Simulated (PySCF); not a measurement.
**Run report: C$_{4}$H$_{2}$F$_{3}$N$_{3}$O, NMR shielding calculation**

The run: NMR shielding calculation of C$_{4}$H$_{2}$F$_{3}$N$_{3}$O, SMILES O=C(c1nc[nH]n1)C(F)(F)F. Method and program: GIAO BLYP/6-31G* NMR shielding, non-relativistic, gas phase (PySCF 2.14.0).

The geometry comes from this level: GFN2-xTB. It belongs to a series of runs on one base structure; here: BLYP/6-31G*; aux def2-universal-jkfit. Figures and captions count atoms from 1; the log counts them from 0 in places.

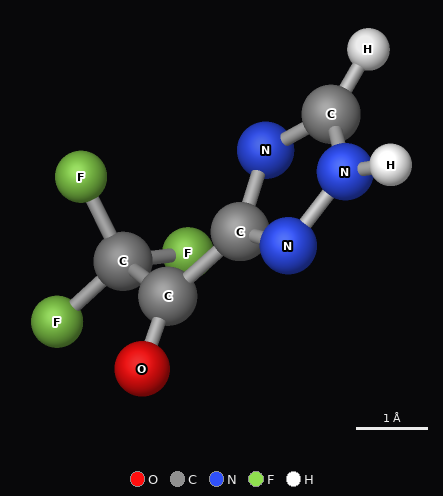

Figure 1. The structure (ball-and-stick view, seen at a tilt). Bond lengths as drawn: C–C 1.46 to 1.56 Å, C–F 1.33 to 1.34 Å, C–H 1.07 Å, C–N 1.30 to 1.36 Å, C–O 1.20 Å, H–N 1.01 Å and N–N 1.32 Å.

### Input file
```
{"job": {"kind": "nmr", "xc": "BLYP", "basis": "6-31G*", "pop": false, "scf": {"aux": "def2-universal-jkfit"}}, "charge": 0, "multiplicity": 1}
O     -1.230840    -1.510761     1.576983
C     -1.004480    -0.673683     0.750753
C      0.302425    -0.300124     0.223250
N      0.482209     0.662830    -0.718065
C      1.769753     0.682051    -0.906463
N      2.358837    -0.238873    -0.106575
N      1.440929    -0.861396     0.607571
C     -2.162735     0.155982     0.115843
F     -2.225963    -0.014559    -1.209949
F     -2.018849     1.465583     0.350974
F     -3.344182    -0.206839     0.616629
H      2.294077     1.321663    -1.585049
H      3.334429    -0.481389    -0.005183
```

The first line tells a small driver script what to run in PySCF; the rest is the geometry in Å.

Machine: 1 CPU thread, shared host.

Launched with:
```bash
OMP_NUM_THREADS=1 python <driver script> task.json out
```

### The program's output
```
final grid: 134576 points
cycle   1  E = -692.1200479260  dE =  2.303e+00  |g| = 1.350e+00  |ddm| = 4.359e+00
cycle   2  E = -688.2934013650  dE =  3.827e+00  |g| = 3.610e+00  |ddm| = 4.353e+00
cycle   3  E = -691.8479309003  dE = -3.555e+00  |g| = 1.474e+00  |ddm| = 4.058e+00
cycle   4  E = -692.4261673898  dE = -5.782e-01  |g| = 3.730e-01  |ddm| = 1.313e+00
cycle   5  E = -692.4074984762  dE =  1.867e-02  |g| = 4.685e-01  |ddm| = 6.456e-01
cycle   6  E = -692.4575842904  dE = -5.009e-02  |g| = 1.346e-01  |ddm| = 4.658e-01
cycle   7  E = -692.4612995554  dE = -3.715e-03  |g| = 4.446e-02  |ddm| = 1.513e-01
cycle   8  E = -692.4616852500  dE = -3.857e-04  |g| = 1.890e-02  |ddm| = 5.380e-02
cycle   9  E = -692.4617535389  dE = -6.829e-05  |g| = 6.486e-03  |ddm| = 2.078e-02
cycle  10  E = -692.4617602252  dE = -6.686e-06  |g| = 3.820e-03  |ddm| = 8.452e-03
cycle  11  E = -692.4617633420  dE = -3.117e-06  |g| = 1.177e-03  |ddm| = 4.482e-03
cycle  12  E = -692.4617636289  dE = -2.869e-07  |g| = 2.396e-04  |ddm| = 1.067e-03
cycle  13  E = -692.4617636250  dE =  3.907e-09  |g| = 2.651e-04  |ddm| = 4.284e-04
cycle  14  E = -692.4617636409  dE = -1.596e-08  |g| = 1.853e-05  |ddm| = 2.585e-04
cycle  15  E = -692.4617636410  dE = -6.889e-11  |g| = 6.541e-06  |ddm| = 1.920e-05
converged SCF energy = -692.4617636410

GIAO shielding tensors (ppm)
atom      isotropic    diamagn.    paramagn.     s11        s22        s33       span
  0 O     -233.445     396.422    -629.867   -768.603   -318.297    386.566   1155.169
  1 C       22.808     252.893    -230.085    -52.915     30.286     91.054    143.969
  2 C       44.008     254.470    -210.462    -15.627     40.956    106.696    122.323
  3 N       -7.799     328.842    -336.641   -212.425    -54.772    243.799    456.224
  4 C       60.375     257.857    -197.482      0.958     59.723    120.445    119.487
  5 N       58.799     327.940    -269.141    -50.515     91.278    135.634    186.149
  6 N      -48.173     326.762    -374.935   -301.927    -46.426    203.833    505.760
  7 C       66.384     247.541    -181.157     48.420     62.438     88.295     39.875
  8 F      256.894     475.792    -218.897    182.795    260.634    327.254    144.459
  9 F      256.797     475.924    -219.127    182.672    260.592    327.126    144.454
 10 F      278.586     464.863    -186.277    208.009    282.549    345.198    137.189
 11 H       24.870      29.498      -4.628     22.293     25.372     26.944      4.651
 12 H       22.766      29.293      -6.527     18.493     23.709     26.096      7.603
```

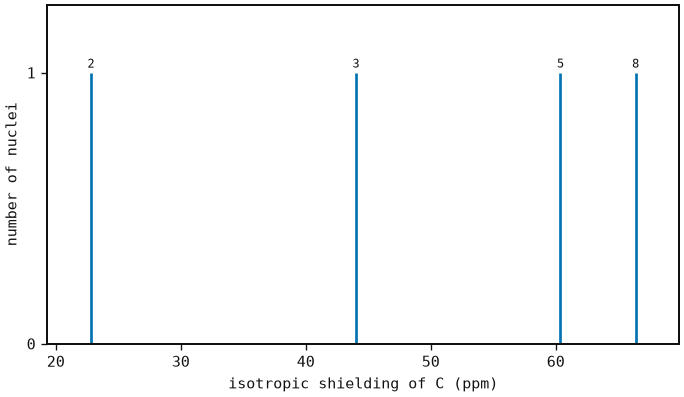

Figure 2. Isotropic shieldings of the carbon nuclei in this fixed geometry, labelled by atom number; shielding grows to the right, so chemical shift grows to the left. The least shielded is C2 (22.8 ppm), the most shielded C8 (66.4 ppm).

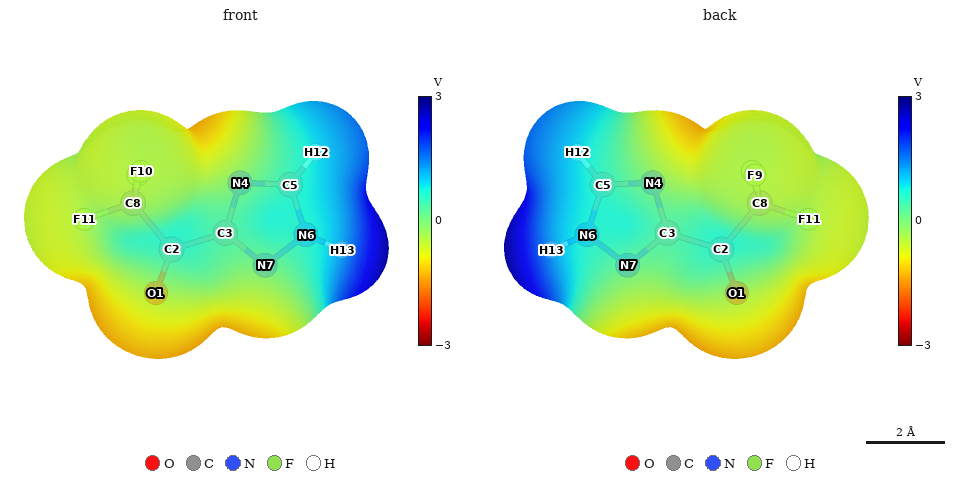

Figure 3. The electrostatic potential painted on the density surface at 0.001 e/bohr³, seen face on and from behind; red is negative and blue positive.

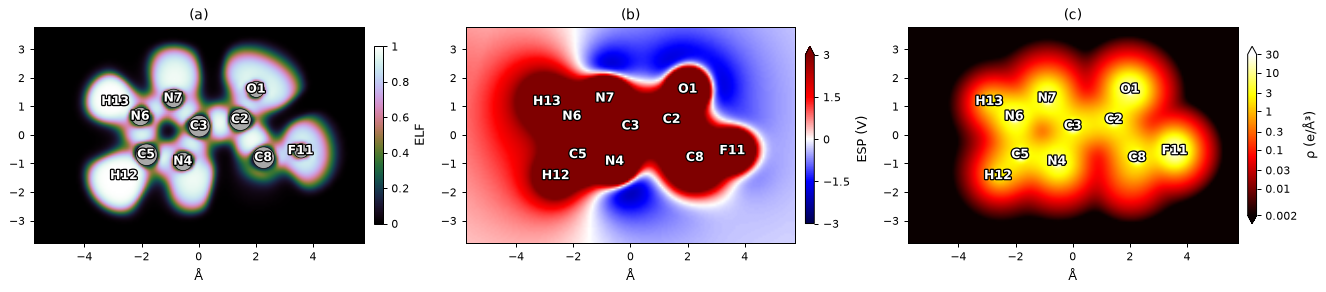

Figure 4. (a) electron localisation function; (b) molecular electrostatic potential; (c) total electron density on the plane of atoms C5, N6 and N7. Grey discs, where drawn, cover atomic cores. C–N (1.30 Å): ρ is about 2.7 e/Å³ halfway; the ELF peaks at about 0.95 between the atoms (a double or triple bond). C–C (1.46 Å): ρ at the midpoint is about 1.9 e/Å³; the ELF peaks at about 0.95 between the atoms, as expected for localised, shared-pair bonding.

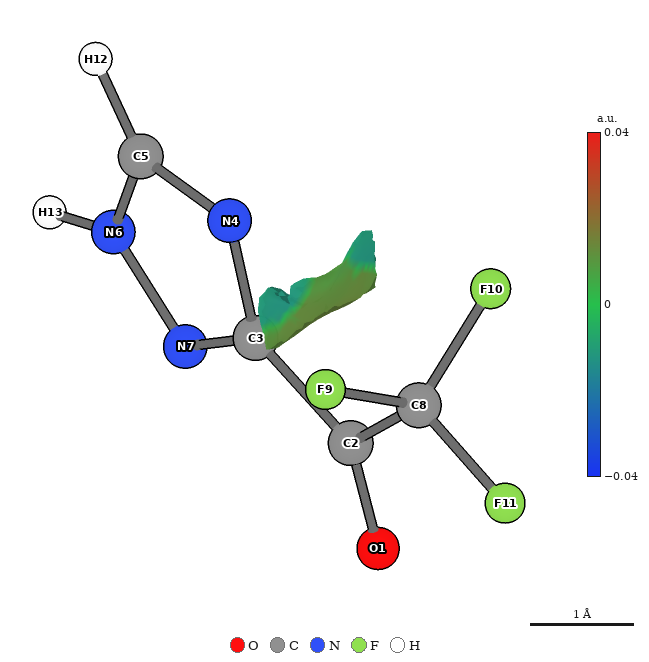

Figure 5. Non-covalent interaction (NCI) plot: the surface where the reduced density gradient is 0.4, for densities under 0.05 a.u., coloured by sign(λ₂)ρ; seen at an oblique angle.

### Results in brief

- outcome: converged
- total energy: −692.461764 hartree
- HOMO: −5.97 eV
- LUMO: −2.73 eV
- dipole moment: 5.97 D
- isotropic shielding, O: −233.4 ppm
- isotropic shielding, C: 22.8 to 66.4 ppm
- isotropic shielding, N: −48.2 to 58.8 ppm
- isotropic shielding, F: 256.8 to 278.6 ppm
- isotropic shielding, H: 22.8 to 24.9 ppm
- wall time: 38 s
- peak memory: 0.76 GiB

### Remarks

Settings chosen away from the usual ones: BLYP/6-31G*; aux def2-universal-jkfit.

Hardware used: one thread of Intel Xeon Platinum 8488C. The machine was shared with other jobs.
